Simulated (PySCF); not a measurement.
# SiH3F (SiFH3) at CCSD(T)/STO-6G

Aim: the energy change on altering one bond length of SiH3F (SiFH3) at CCSD(T)/STO-6G, from 2 runs. The job is set up through a Python script.

The results are computed with PySCF 2.14.0.

10 further runs of the same task are left out: 1 that didn't finish, 9 set aside as unsound or not needed.

**1. The molecule**

The species is SiH3F (5 atoms), meant as a singlet with charge 0. SMILES: `[H][Si]([H])([H])F`. Geometry: relaxed at GFN2-xTB.

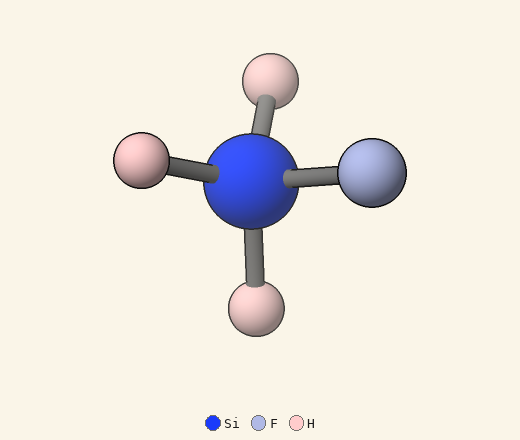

Viewed from a chosen angle; silicon blue, fluorine light blue, hydrogen pink.

**2. The energy at CCSD(T)/STO-6G**

The input, job.py:

```python
# SiFH3
from pyscf import gto, scf, cc

mol = gto.Mole()
mol.atom = '''
Si      -0.000700       0.001210      -0.093590
F        0.010860      -0.019140       1.511980
H        1.400270       0.011030      -0.482220
H       -0.709280       1.218920      -0.453380
H       -0.701150      -1.212020      -0.482790
'''
mol.max_memory = 1860
mol.verbose = 3
mol.basis = 'sto-6g'
mol.spin = 0
mol.build()

mf = scf.RHF(mol)
mf.conv_tol = 1e-10
mf.kernel()
if not mf.converged:
    mf = mf.newton().run(mf.mo_coeff, mf.mo_occ)

mycc = cc.CCSD(mf, frozen=6)
mycc.kernel()
e_t = mycc.ccsd_t()
energy = mycc.e_tot + e_t
print('E = %.10f Eh' % energy)
```

Launch:

```console
OMP_NUM_THREADS=1 python job.py
```

Output:

```text
converged SCF energy = -388.61014853929
E(CCSD) = -388.6854999101033  E_corr = -0.07535137081349877
CCSD(T) correction = -0.00159447818497869
E = -388.6870943883 Eh
```

Run time: 0.91 s. Hardware: 1 thread of Arm Neoverse V1, shared host; peak memory 0.1 GiB.

**3. The distorted shape at the same level**

The input, job.py:

```python
from pyscf import gto, scf, cc

mol = gto.Mole()
mol.atom = '''
Si     2.381244     4.129065     1.146996
F      2.403089     4.090609     4.181083
H      5.028693     4.147622     0.412591
H      1.042222     6.430203     0.467091
H     -1.324981    -2.290386    -0.912341
'''
mol.basis = 'sto-6g'
mol.unit = 'bohr'
mol.verbose = 3
mol.max_memory = 1860
mol.build()

myscf = scf.RHF(mol)
myscf.conv_tol = 1e-10
myscf.kernel()
if not myscf.converged:
    myscf = myscf.newton().run(myscf.mo_coeff, myscf.mo_occ)

mycc = cc.CCSD(myscf, frozen=6)
mycc.kernel()
e_t = mycc.ccsd_t()
e_tot = mycc.e_tot + e_t
print('Final energy', e_tot)
```

Launch:

```console
OMP_NUM_THREADS=1 python job.py
```

Output:

```text
converged SCF energy = -388.219657660141
E(CCSD) = -388.4959046590262  E_corr = -0.2762469988848582
CCSD(T) correction = -0.0165568087065943
Final energy -388.5124614677328
```

It took 0.95 s on 1 thread of Arm Neoverse V1, shared host; peak memory 0.1 GiB.

**4. Outcome**

Level: CCSD(T)/STO-6G, 6 core orbitals frozen.

| quantity | value |
| --- | --- |
| first shape: total energy | -388.68709 Eh |
| first shape: dipole moment (Hartree–Fock density) | 1.46 D |
| first shape: HOMO energy (Hartree–Fock orbitals) | -10.54 eV |
| first shape: LUMO energy (Hartree–Fock orbitals) | 12.70 eV |
| first shape: HOMO–LUMO gap (Hartree–Fock orbitals) | 23.25 eV |
| first shape: correlation energy (6 core orbitals frozen) | -76.9 mEh |
| first shape: (T) correction | -1.59 mEh |
| first shape: T1 diagnostic | 0.008 |
| distorted shape: total energy | -388.51246 Eh |
| distorted shape: dipole moment (Hartree–Fock density) | 2.39 D |
| distorted shape: HOMO energy (Hartree–Fock orbitals) | -3.17 eV |
| distorted shape: LUMO energy (Hartree–Fock orbitals) | 1.01 eV |
| distorted shape: HOMO–LUMO gap (Hartree–Fock orbitals) | 4.18 eV |
| distorted shape: correlation energy (6 core orbitals frozen) | -292.8 mEh |
| distorted shape: (T) correction | -16.56 mEh |
| distorted shape: T1 diagnostic | 0.040 |
| energy change with the Si1–H5 bond stretched from 1.454 to 4.071 Å | 4.752 eV |

In words: One bond (distorted shape) is far stretched, which a spin-restricted single reference describes badly; perturbation theory on it can break down and give far too much correlation. With the Si1–H5 bond stretched from 1.454 to 4.071 Å the energy rises by 4.75 eV (458 kJ/mol). The first shape isn't relaxed at this level, so the change isn't measured from a minimum. A restricted reference can't describe the breaking bond well at this length. The minimal basis adds a large error of its own. The triples (first shape) make up 2.1 % of the correlation energy. The T1 diagnostic (distorted shape) of 0.040 is above the customary mark for such species, so a single reference may not serve. Mulliken charges (distorted shape) of the mean-field density run from -0.32 on F2 to +0.78 on Si1; they depend strongly on the basis. The triples (distorted shape) make up 5.7 % of the correlation energy.
